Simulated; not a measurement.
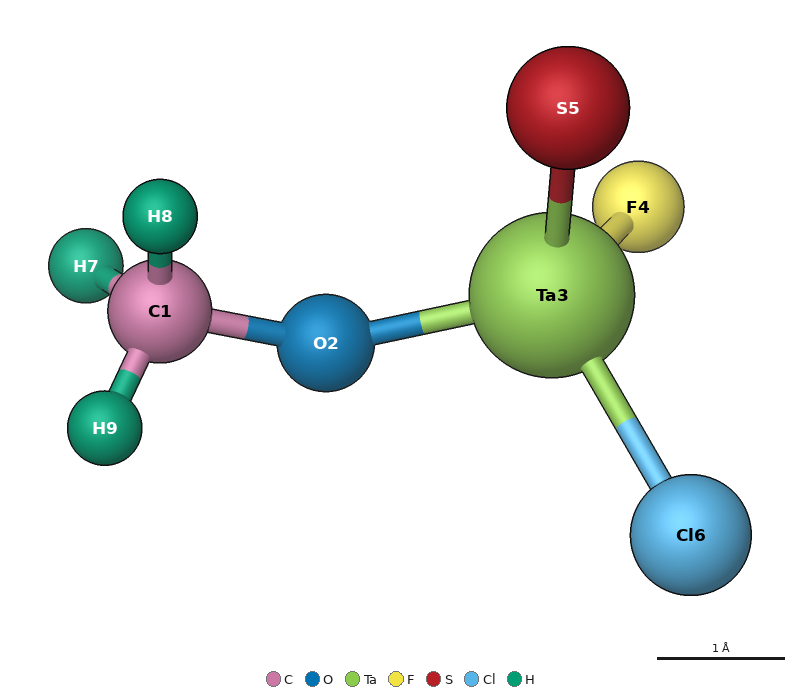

Figure made from data computed with an electronic-structure code.

Orthographic view with a scale bar. Charge +1, doublet. Geometry: the geometry of the neutral molecule. Other spin states may lie lower.

Write Cartesian coordinates in Å in the frame of the picture: x to the right, y up, z towards the viewer, origin at the mean of the atomic positions.

```xyz
9
CH3ClFOSTa
C   -1.63  -0.08   0.03
O   -0.31  -0.33  -0.40
Ta   1.48   0.05  -0.17
F    2.17   0.75  -1.76
S    1.61   1.53   1.39
Cl   2.58  -1.86   0.49
H   -2.21   0.28  -0.82
H   -1.63   0.67   0.83
H   -2.07  -1.01   0.40
```

The PBE-D4/def2-TZVPP run behind this (9 atoms in its input) took 35 s of wall time on one NVIDIA H100 GPU, with 2 threads of AMD EPYC 7R13. The host and GPU were shared, so the time is rough. The program was a development build.
